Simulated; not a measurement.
# AlH2ClO: molecular dynamics (part 1 of 4)

- system: AlH2ClO
- method: RHF/cc-pVDZ

It belongs to a series of runs on one base structure; here: dynamics from the highest image of the converged band. Figures and captions count atoms from 1; the log counts them from 0 in places.

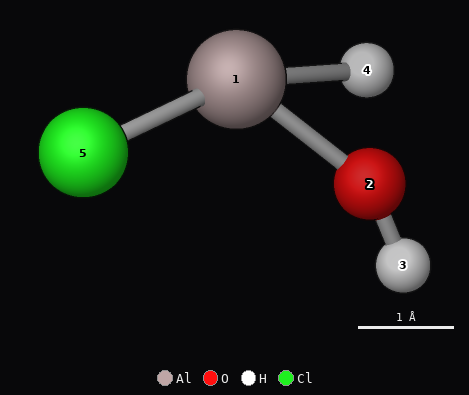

Figure 1. The starting structure (ball-and-stick view, seen at a tilt; atoms are numbered from 1 in the order of the input). Sticks mark near contacts.

Key numbers

```tsv
quantity	value
outcome	finished
mean temperature over the second half	4522 K
trajectory	200 steps, 100 fs
ensemble	nve
temperature in the input	100.0 K
time step	0.5 fs
potential energy (last step)	−21157.4989 eV
mean-field energy (last step)	−21157.4989 eV
largest force (length of the vector) (last step)	3.367 eV/Å
hardware	1 thread of Arm Neoverse V2, 24 GiB of memory available, shared host
wall time	2.1 min
peak memory	0.1 GiB
```

Notes

So short a trajectory is not equilibrated.

Input file
```yaml
crystal:
  periodic: [false, false, false]
  atoms:
    - { symbol: Al, position_ang: [0.214371, 0.091888, -0.450803] }
    - { symbol: O, position_ang: [0.755078, -0.010836, 1.289584] }
    - { symbol: H, position_ang: [0.655438, -0.348995, 2.177003] }
    - { symbol: H, position_ang: [1.71267, -0.105083, 0.345879] }
    - { symbol: Cl, position_ang: [-1.891657, 0.091626, -0.879262] }
basis:
  gaussian: { orbitals: cc-pVDZ }
hamiltonian:
  xc: hf
md:
  timestep: 0.5
  n_steps: 200
  ensemble: nve
  temperature: 100.0
  initial_velocities: maxwell_boltzmann
  seed: 2803
```

Launch command:
```bash
dft run input.yaml --threads 1 --pin off --max-ram 2048MiB --backend cpu --events-out ev --progress --plain --runs-dir out
```

The program's output
```
Engine: dft, aarch64-unknown-linux-gnu
Functional definition: HF
  exchange = exact_x
  correlation = 0
656 factors; integrals over basis functions are off by at most 3.5e-4 eV
mean field evaluation 1: about -21152.6398 eV, gradient 3.4e1 eV
mean field evaluation 2: about -21152.6781 eV, gradient 3.4e1 eV
mean field evaluation 4: about -21155.1227 eV, gradient 2.4e0 eV
mean field evaluation 8: about -21155.1591 eV, gradient 7.4e-4 eV
mean field -21155.15907704 eV, -777.4377565995 hartree, gradient 2.4e-5 eV, S^2 0.000000; 0 other end points of the search recorded, 0 dependent functions left out
the calculation of the forces begins
reference -21155.15907704 eV, -777.4377565995 hartree; 20, 20 occupied and 40, 40 virtual orbitals, 656 factors
md step     0: t =     0.00 fs  T =   100.0 K  F+E_penalty+E_count = -21155.15907704 eV  E_kin = 0.038778 eV  conserved = -21155.12029904 eV  (35 SCF iters)
these checks for a lower state are left out or cut short: starts, cluster_reference, orbital_swaps, neighbouring_geometries, increment
656 factors; integrals over basis functions are off by at most 3.5e-4 eV
mean field evaluation 16: about -21155.1593 eV, gradient 6.4e-6 eV
mean field -21155.15928996 eV, -777.4377644241 hartree, gradient 2.3e-5 eV, S^2 0.000000; 0 other end points of the search recorded, 0 dependent functions left out
the calculation of the forces begins
reference -21155.15928996 eV, -777.4377644241 hartree; 20, 20 occupied and 40, 40 virtual orbitals, 656 factors
md step     1: t =     0.50 fs  T =   100.6 K  F+E_penalty+E_count = -21155.15928996 eV  E_kin = 0.038997 eV  conserved = -21155.12029318 eV  (27 SCF iters)
[... from here on the SCF iterations and repeated set-up lines of each step are left out, up to the last step ...]
md step     2: t =     1.00 fs  T =   102.5 K  F+E_penalty+E_count = -21155.16000662 eV  E_kin = 0.039730 eV  conserved = -21155.12027667 eV  (27 SCF iters)
md step     3: t =     1.50 fs  T =   106.3 K  F+E_penalty+E_count = -21155.16148986 eV  E_kin = 0.041237 eV  conserved = -21155.12025279 eV  (28 SCF iters)
md step     4: t =     2.00 fs  T =   113.2 K  F+E_penalty+E_count = -21155.16412176 eV  E_kin = 0.043897 eV  conserved = -21155.12022428 eV  (37 SCF iters)
md step     5: t =     2.50 fs  T =   124.2 K  F+E_penalty+E_count = -21155.16836275 eV  E_kin = 0.048172 eV  conserved = -21155.12019104 eV  (36 SCF iters)
md step     6: t =     3.00 fs  T =   140.8 K  F+E_penalty+E_count = -21155.17475524 eV  E_kin = 0.054606 eV  conserved = -21155.12014896 eV  (35 SCF iters)
md step     7: t =     3.50 fs  T =   164.8 K  F+E_penalty+E_count = -21155.18399092 eV  E_kin = 0.063901 eV  conserved = -21155.12009041 eV  (36 SCF iters)
md step     8: t =     4.00 fs  T =   198.6 K  F+E_penalty+E_count = -21155.19703551 eV  E_kin = 0.077029 eV  conserved = -21155.12000603 eV  (36 SCF iters)
md step     9: t =     4.50 fs  T =   246.0 K  F+E_penalty+E_count = -21155.21528122 eV  E_kin = 0.095393 eV  conserved = -21155.11988797 eV  (36 SCF iters)
md step    10: t =     5.00 fs  T =   311.9 K  F+E_penalty+E_count = -21155.24067901 eV  E_kin = 0.120946 eV  conserved = -21155.11973315 eV  (35 SCF iters)
md step    11: t =     5.50 fs  T =   403.0 K  F+E_penalty+E_count = -21155.27580174 eV  E_kin = 0.156256 eV  conserved = -21155.11954579 eV  (35 SCF iters)
md step    12: t =     6.00 fs  T =   527.3 K  F+E_penalty+E_count = -21155.32380131 eV  E_kin = 0.204463 eV  conserved = -21155.11933861 eV  (35 SCF iters)
md step    13: t =     6.50 fs  T =   694.0 K  F+E_penalty+E_count = -21155.38824297 eV  E_kin = 0.269110 eV  conserved = -21155.11913319 eV  (35 SCF iters)
md step    14: t =     7.00 fs  T =   912.5 K  F+E_penalty+E_count = -21155.47281259 eV  E_kin = 0.353853 eV  conserved = -21155.11895967 eV  (34 SCF iters)
md step    15: t =     7.50 fs  T =  1191.5 K  F+E_penalty+E_count = -21155.58089780 eV  E_kin = 0.462042 eV  conserved = -21155.11885552 eV  (34 SCF iters)
md step    16: t =     8.00 fs  T =  1537.5 K  F+E_penalty+E_count = -21155.71505438 eV  E_kin = 0.596193 eV  conserved = -21155.11886100 eV  (35 SCF iters)
md step    17: t =     8.50 fs  T =  1953.2 K  F+E_penalty+E_count = -21155.87641100 eV  E_kin = 0.757401 eV  conserved = -21155.11901027 eV  (34 SCF iters)
md step    18: t =     9.00 fs  T =  2436.5 K  F+E_penalty+E_count = -21156.06413132 eV  E_kin = 0.944812 eV  conserved = -21155.11931929 eV  (33 SCF iters)
md step    19: t =     9.50 fs  T =  2979.3 K  F+E_penalty+E_count = -21156.27510157 eV  E_kin = 1.155324 eV  conserved = -21155.11977778 eV  (33 SCF iters)
md step    20: t =    10.00 fs  T =  3568.1 K  F+E_penalty+E_count = -21156.50398030 eV  E_kin = 1.383632 eV  conserved = -21155.12034851 eV  (56 SCF iters)
md step    21: t =    10.50 fs  T =  4184.5 K  F+E_penalty+E_count = -21156.74364130 eV  E_kin = 1.622664 eV  conserved = -21155.12097705 eV  (33 SCF iters)
md step    22: t =    11.00 fs  T =  4807.6 K  F+E_penalty+E_count = -21156.98590282 eV  E_kin = 1.864297 eV  conserved = -21155.12160612 eV  (33 SCF iters)
md step    23: t =    11.50 fs  T =  5415.9 K  F+E_penalty+E_count = -21157.22235527 eV  E_kin = 2.100167 eV  conserved = -21155.12218810 eV  (33 SCF iters)
md step    24: t =    12.00 fs  T =  5989.0 K  F+E_penalty+E_count = -21157.44510501 eV  E_kin = 2.322415 eV  conserved = -21155.12269002 eV  (31 SCF iters)
md step    25: t =    12.50 fs  T =  6509.4 K  F+E_penalty+E_count = -21157.64732661 eV  E_kin = 2.524232 eV  conserved = -21155.12309449 eV  (32 SCF iters)
md step    26: t =    13.00 fs  T =  6963.2 K  F+E_penalty+E_count = -21157.82359071 eV  E_kin = 2.700196 eV  conserved = -21155.12339483 eV  (32 SCF iters)
md step    27: t =    13.50 fs  T =  7340.3 K  F+E_penalty+E_count = -21157.97000129 eV  E_kin = 2.846410 eV  conserved = -21155.12359162 eV  (32 SCF iters)
md step    28: t =    14.00 fs  T =  7634.5 K  F+E_penalty+E_count = -21158.08419325 eV  E_kin = 2.960504 eV  conserved = -21155.12368907 eV  (32 SCF iters)
md step    29: t =    14.50 fs  T =  7843.5 K  F+E_penalty+E_count = -21158.16525147 eV  E_kin = 3.041559 eV  conserved = -21155.12369271 eV  (32 SCF iters)
md step    30: t =    15.00 fs  T =  7968.4 K  F+E_penalty+E_count = -21158.21359869 eV  E_kin = 3.089989 eV  conserved = -21155.12361005 eV  (32 SCF iters)
md step    31: t =    15.50 fs  T =  8013.3 K  F+E_penalty+E_count = -21158.23086172 eV  E_kin = 3.107409 eV  conserved = -21155.12345234 eV  (32 SCF iters)
md step    32: t =    16.00 fs  T =  7985.1 K  F+E_penalty+E_count = -21158.21969244 eV  E_kin = 3.096456 eV  conserved = -21155.12323622 eV  (32 SCF iters)
md step    33: t =    16.50 fs  T =  7892.4 K  F+E_penalty+E_count = -21158.18351640 eV  E_kin = 3.060532 eV  conserved = -21155.12298427 eV  (31 SCF iters)
md step    34: t =    17.00 fs  T =  7745.3 K  F+E_penalty+E_count = -21158.12620811 eV  E_kin = 3.003490 eV  conserved = -21155.12271830 eV  (37 SCF iters)
md step    35: t =    17.50 fs  T =  7554.0 K  F+E_penalty+E_count = -21158.05175110 eV  E_kin = 2.929291 eV  conserved = -21155.12246013 eV  (36 SCF iters)
md step    36: t =    18.00 fs  T =  7328.1 K  F+E_penalty+E_count = -21157.96393357 eV  E_kin = 2.841708 eV  conserved = -21155.12222518 eV  (37 SCF iters)
md step    37: t =    18.50 fs  T =  7076.5 K  F+E_penalty+E_count = -21157.86614753 eV  E_kin = 2.744129 eV  conserved = -21155.12201868 eV  (37 SCF iters)
md step    38: t =    19.00 fs  T =  6806.7 K  F+E_penalty+E_count = -21157.76132127 eV  E_kin = 2.639484 eV  conserved = -21155.12183727 eV  (36 SCF iters)
md step    39: t =    19.50 fs  T =  6525.1 K  F+E_penalty+E_count = -21157.65197149 eV  E_kin = 2.530297 eV  conserved = -21155.12167451 eV  (36 SCF iters)
md step    40: t =    20.00 fs  T =  6237.5 K  F+E_penalty+E_count = -21157.54032019 eV  E_kin = 2.418796 eV  conserved = -21155.12152384 eV  (37 SCF iters)
md step    41: t =    20.50 fs  T =  5949.3 K  F+E_penalty+E_count = -21157.42841200 eV  E_kin = 2.307029 eV  conserved = -21155.12138282 eV  (36 SCF iters)
md step    42: t =    21.00 fs  T =  5665.4 K  F+E_penalty+E_count = -21157.31816884 eV  E_kin = 2.196915 eV  conserved = -21155.12125430 eV  (36 SCF iters)
md step    43: t =    21.50 fs  T =  5390.2 K  F+E_penalty+E_count = -21157.21136218 eV  E_kin = 2.090218 eV  conserved = -21155.12114445 eV  (37 SCF iters)
md step    44: t =    22.00 fs  T =  5127.8 K  F+E_penalty+E_count = -21157.10953451 eV  E_kin = 1.988476 eV  conserved = -21155.12105814 eV  (37 SCF iters)
md step    45: t =    22.50 fs  T =  4881.5 K  F+E_penalty+E_count = -21157.01393501 eV  E_kin = 1.892939 eV  conserved = -21155.12099556 eV  (37 SCF iters)
md step    46: t =    23.00 fs  T =  4653.6 K  F+E_penalty+E_count = -21156.92551999 eV  E_kin = 1.804568 eV  conserved = -21155.12095219 eV  (35 SCF iters)
md step    47: t =    23.50 fs  T =  4446.1 K  F+E_penalty+E_count = -21156.84501779 eV  E_kin = 1.724095 eV  conserved = -21155.12092277 eV  (32 SCF iters)
md step    48: t =    24.00 fs  T =  4260.4 K  F+E_penalty+E_count = -21156.77300517 eV  E_kin = 1.652100 eV  conserved = -21155.12090501 eV  (33 SCF iters)
md step    49: t =    24.50 fs  T =  4097.8 K  F+E_penalty+E_count = -21156.70993417 eV  E_kin = 1.589032 eV  conserved = -21155.12090197 eV  (32 SCF iters)
md step    50: t =    25.00 fs  T =  3958.8 K  F+E_penalty+E_count = -21156.65607728 eV  E_kin = 1.535156 eV  conserved = -21155.12092115 eV  (32 SCF iters)
md step    51: t =    25.50 fs  T =  3843.5 K  F+E_penalty+E_count = -21156.61140763 eV  E_kin = 1.490437 eV  conserved = -21155.12097107 eV  (33 SCF iters)
md step    52: t =    26.00 fs  T =  3750.6 K  F+E_penalty+E_count = -21156.57546327 eV  E_kin = 1.454405 eV  conserved = -21155.12105845 eV  (33 SCF iters)
md step    53: t =    26.50 fs  T =  3677.5 K  F+E_penalty+E_count = -21156.54724153 eV  E_kin = 1.426054 eV  conserved = -21155.12118724 eV  (33 SCF iters)
md step    54: t =    27.00 fs  T =  3620.0 K  F+E_penalty+E_count = -21156.52513917 eV  E_kin = 1.403778 eV  conserved = -21155.12136144 eV  (35 SCF iters)
md step    55: t =    27.50 fs  T =  3572.4 K  F+E_penalty+E_count = -21156.50690425 eV  E_kin = 1.385314 eV  conserved = -21155.12159029 eV  (32 SCF iters)
md step    56: t =    28.00 fs  T =  3526.8 K  F+E_penalty+E_count = -21156.48952843 eV  E_kin = 1.367635 eV  conserved = -21155.12189372 eV  (34 SCF iters)
md step    57: t =    28.50 fs  T =  3472.9 K  F+E_penalty+E_count = -21156.46901061 eV  E_kin = 1.346708 eV  conserved = -21155.12230298 eV  (34 SCF iters)
md step    58: t =    29.00 fs  T =  3396.6 K  F+E_penalty+E_count = -21156.44000147 eV  E_kin = 1.317152 eV  conserved = -21155.12284964 eV  (34 SCF iters)
md step    59: t =    29.50 fs  T =  3280.1 K  F+E_penalty+E_count = -21156.39551010 eV  E_kin = 1.271973 eV  conserved = -21155.12353719 eV  (34 SCF iters)
md step    60: t =    30.00 fs  T =  3101.8 K  F+E_penalty+E_count = -21156.32709923 eV  E_kin = 1.202803 eV  conserved = -21155.12429611 eV  (34 SCF iters)
md step    61: t =    30.50 fs  T =  2840.0 K  F+E_penalty+E_count = -21156.22623024 eV  E_kin = 1.101301 eV  conserved = -21155.12492897 eV  (34 SCF iters)
md step    62: t =    31.00 fs  T =  2481.9 K  F+E_penalty+E_count = -21156.08751977 eV  E_kin = 0.962449 eV  conserved = -21155.12507099 eV  (34 SCF iters)
md step    63: t =    31.50 fs  T =  2037.6 K  F+E_penalty+E_count = -21155.91435599 eV  E_kin = 0.790133 eV  conserved = -21155.12422259 eV  (34 SCF iters)
md step    64: t =    32.00 fs  T =  1557.8 K  F+E_penalty+E_count = -21155.72607167 eV  E_kin = 0.604102 eV  conserved = -21155.12196945 eV  (34 SCF iters)
md step    65: t =    32.50 fs  T =  1146.4 K  F+E_penalty+E_count = -21155.56302211 eV  E_kin = 0.444548 eV  conserved = -21155.11847418 eV  (35 SCF iters)
md step    66: t =    33.00 fs  T =   947.4 K  F+E_penalty+E_count = -21155.48238985 eV  E_kin = 0.367395 eV  conserved = -21155.11499489 eV  (34 SCF iters)
md step    67: t =    33.50 fs  T =  1095.7 K  F+E_penalty+E_count = -21155.53840896 eV  E_kin = 0.424887 eV  conserved = -21155.11352209 eV  (35 SCF iters)
md step    68: t =    34.00 fs  T =  1644.2 K  F+E_penalty+E_count = -21155.75297472 eV  E_kin = 0.637599 eV  conserved = -21155.11537529 eV  (34 SCF iters)
md step    69: t =    34.50 fs  T =  2521.5 K  F+E_penalty+E_count = -21156.09760460 eV  E_kin = 0.977783 eV  conserved = -21155.11982191 eV  (32 SCF iters)
md step    70: t =    35.00 fs  T =  3558.2 K  F+E_penalty+E_count = -21156.50445462 eV  E_kin = 1.379785 eV  conserved = -21155.12467003 eV  (33 SCF iters)
md step    71: t =    35.50 fs  T =  4564.1 K  F+E_penalty+E_count = -21156.89790468 eV  E_kin = 1.769849 eV  conserved = -21155.12805567 eV  (32 SCF iters)
md step    72: t =    36.00 fs  T =  5396.6 K  F+E_penalty+E_count = -21157.22212640 eV  E_kin = 2.092708 eV  conserved = -21155.12941819 eV  (33 SCF iters)
md step    73: t =    36.50 fs  T =  5986.6 K  F+E_penalty+E_count = -21157.45063834 eV  E_kin = 2.321476 eV  conserved = -21155.12916283 eV  (34 SCF iters)
md step    74: t =    37.00 fs  T =  6327.1 K  F+E_penalty+E_count = -21157.58149566 eV  E_kin = 2.453509 eV  conserved = -21155.12798629 eV  (33 SCF iters)
md step    75: t =    37.50 fs  T =  6449.5 K  F+E_penalty+E_count = -21157.62747440 eV  E_kin = 2.500996 eV  conserved = -21155.12647882 eV  (36 SCF iters)
md step    76: t =    38.00 fs  T =  6401.4 K  F+E_penalty+E_count = -21157.60734383 eV  E_kin = 2.482332 eV  conserved = -21155.12501185 eV  (33 SCF iters)
md step    77: t =    38.50 fs  T =  6231.4 K  F+E_penalty+E_count = -21157.54019129 eV  E_kin = 2.416430 eV  conserved = -21155.12376113 eV  (36 SCF iters)
md step    78: t =    39.00 fs  T =  5982.3 K  F+E_penalty+E_count = -21157.44260009 eV  E_kin = 2.319828 eV  conserved = -21155.12277237 eV  (37 SCF iters)
md step    79: t =    39.50 fs  T =  5688.2 K  F+E_penalty+E_count = -21157.32777865 eV  E_kin = 2.205755 eV  conserved = -21155.12202320 eV  (36 SCF iters)
md step    80: t =    40.00 fs  T =  5374.9 K  F+E_penalty+E_count = -21157.20573661 eV  E_kin = 2.084268 eV  conserved = -21155.12146834 eV  (36 SCF iters)
md step    81: t =    40.50 fs  T =  5061.6 K  F+E_penalty+E_count = -21157.08385137 eV  E_kin = 1.962788 eV  conserved = -21155.12106300 eV  (37 SCF iters)
md step    82: t =    41.00 fs  T =  4762.2 K  F+E_penalty+E_count = -21156.96746588 eV  E_kin = 1.846695 eV  conserved = -21155.12077122 eV  (37 SCF iters)
md step    83: t =    41.50 fs  T =  4486.6 K  F+E_penalty+E_count = -21156.86037559 eV  E_kin = 1.739810 eV  conserved = -21155.12056607 eV  (38 SCF iters)
md step    84: t =    42.00 fs  T =  4241.5 K  F+E_penalty+E_count = -21156.76519014 eV  E_kin = 1.644762 eV  conserved = -21155.12042775 eV  (37 SCF iters)
md step    85: t =    42.50 fs  T =  4031.3 K  F+E_penalty+E_count = -21156.68360662 eV  E_kin = 1.563267 eV  conserved = -21155.12033927 eV  (37 SCF iters)
md step    86: t =    43.00 fs  T =  3858.8 K  F+E_penalty+E_count = -21156.61664355 eV  E_kin = 1.496358 eV  conserved = -21155.12028515 eV  (38 SCF iters)
md step    87: t =    43.50 fs  T =  3725.3 K  F+E_penalty+E_count = -21156.56485995 eV  E_kin = 1.444609 eV  conserved = -21155.12025127 eV  (37 SCF iters)
md step    88: t =    44.00 fs  T =  3631.8 K  F+E_penalty+E_count = -21156.52856040 eV  E_kin = 1.408334 eV  conserved = -21155.12022657 eV  (37 SCF iters)
md step    89: t =    44.50 fs  T =  3578.7 K  F+E_penalty+E_count = -21156.50796154 eV  E_kin = 1.387757 eV  conserved = -21155.12020415 eV  (38 SCF iters)
md step    90: t =    45.00 fs  T =  3566.7 K  F+E_penalty+E_count = -21156.50329306 eV  E_kin = 1.383110 eV  conserved = -21155.12018291 eV  (38 SCF iters)
md step    91: t =    45.50 fs  T =  3596.5 K  F+E_penalty+E_count = -21156.51481584 eV  E_kin = 1.394650 eV  conserved = -21155.12016613 eV  (38 SCF iters)
md step    92: t =    46.00 fs  T =  3668.6 K  F+E_penalty+E_count = -21156.54277505 eV  E_kin = 1.422617 eV  conserved = -21155.12015853 eV  (37 SCF iters)
md step    93: t =    46.50 fs  T =  3783.5 K  F+E_penalty+E_count = -21156.58733112 eV  E_kin = 1.467168 eV  conserved = -21155.12016355 eV  (37 SCF iters)
md step    94: t =    47.00 fs  T =  3941.2 K  F+E_penalty+E_count = -21156.64851323 eV  E_kin = 1.528332 eV  conserved = -21155.12018169 eV  (37 SCF iters)
md step    95: t =    47.50 fs  T =  4141.5 K  F+E_penalty+E_count = -21156.72621291 eV  E_kin = 1.606000 eV  conserved = -21155.12021257 eV  (35 SCF iters)
md step    96: t =    48.00 fs  T =  4383.8 K  F+E_penalty+E_count = -21156.82018928 eV  E_kin = 1.699931 eV  conserved = -21155.12025863 eV  (36 SCF iters)
md step    97: t =    48.50 fs  T =  4666.8 K  F+E_penalty+E_count = -21156.93003086 eV  E_kin = 1.809702 eV  conserved = -21155.12032887 eV  (37 SCF iters)
md step    98: t =    49.00 fs  T =  4988.9 K  F+E_penalty+E_count = -21157.05502090 eV  E_kin = 1.934581 eV  conserved = -21155.12044018 eV  (36 SCF iters)
md step    99: t =    49.50 fs  T =  5346.5 K  F+E_penalty+E_count = -21157.19388429 eV  E_kin = 2.073267 eV  conserved = -21155.12061732 eV  (37 SCF iters)
md step   100: t =    50.00 fs  T =  5734.0 K  F+E_penalty+E_count = -21157.34442292 eV  E_kin = 2.223533 eV  conserved = -21155.12089034 eV  (37 SCF iters)
md step   101: t =    50.50 fs  T =  6142.1 K  F+E_penalty+E_count = -21157.50307234 eV  E_kin = 2.381778 eV  conserved = -21155.12129467 eV  (38 SCF iters)
md step   102: t =    51.00 fs  T =  6556.7 K  F+E_penalty+E_count = -21157.66440613 eV  E_kin = 2.542539 eV  conserved = -21155.12186726 eV  (31 SCF iters)
md step   103: t =    51.50 fs  T =  6957.5 K  F+E_penalty+E_count = -21157.82062618 eV  E_kin = 2.697989 eV  conserved = -21155.12263732 eV  (31 SCF iters)
md step   104: t =    52.00 fs  T =  7317.3 K  F+E_penalty+E_count = -21157.96112978 eV  E_kin = 2.837504 eV  conserved = -21155.12362566 eV  (32 SCF iters)
md step   105: t =    52.50 fs  T =  7600.9 K  F+E_penalty+E_count = -21158.07228367 eV  E_kin = 2.947470 eV  conserved = -21155.12481336 eV  (31 SCF iters)
```
